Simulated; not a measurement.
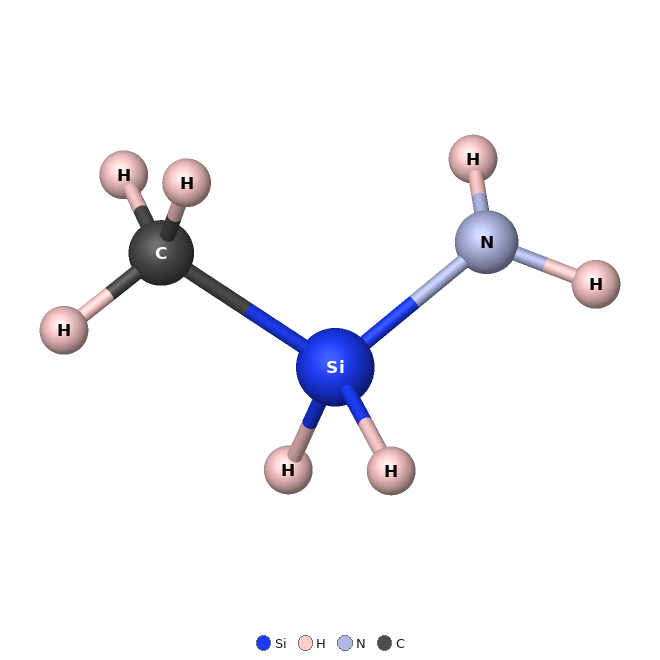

Harmonic vibrations computed with RKS PBE0-D4/def2-TZVP at a stationary point of the same level.

How many imaginary frequencies does it have?

A minimum: no imaginary frequency, and the lowest mode lies at 151 cm⁻¹.

List the wavenumbers.

24 modes: 151, 164, 267, 407, 500, 655, 687, 745, 834, 876, 894, 952, 978, 1276, 1448, 1450, 1585, 2157, 2211, 3049, 3129, 3142, 3597, 3688 cm⁻¹.

The PBE0-D4/def2-TZVP vibrational analysis behind this (10 atoms in its input) took 31 s (wall time) on 8 threads of Arm Neoverse V1. The host was shared with other jobs. The program was a development build.
